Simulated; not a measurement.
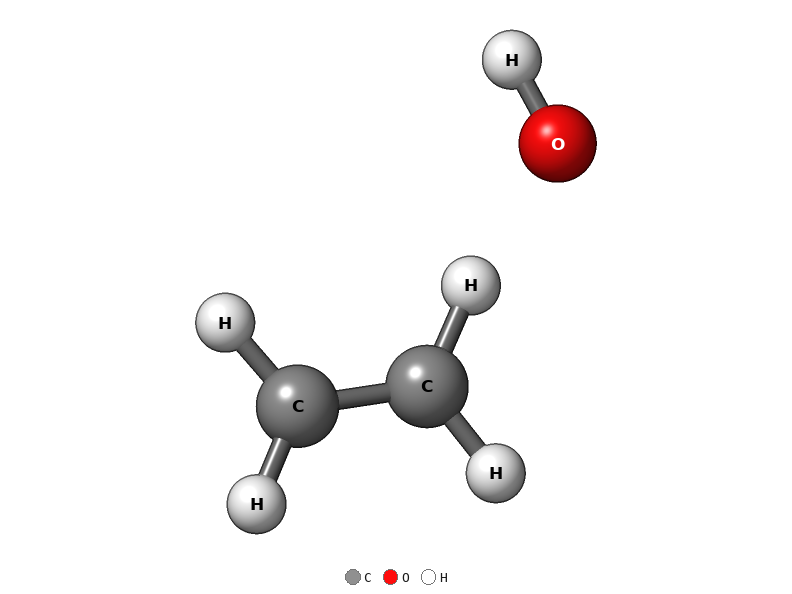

State: charge −1, singlet. The computed structure is the end point of a PBE-D4/def2-SVPD optimisation. No frequency run is at hand to confirm it as a minimum. Properties computed with RKS PBE-D4/def2-SVPD.

**Estimate the dispersion correction.**

−9.1 kJ/mol.

Timing: the run behind this (8 atoms in its input) took 43 s (wall time) on 2 threads of Arm Neoverse V1. The host was shared, so the time is rough. The program was a development build.
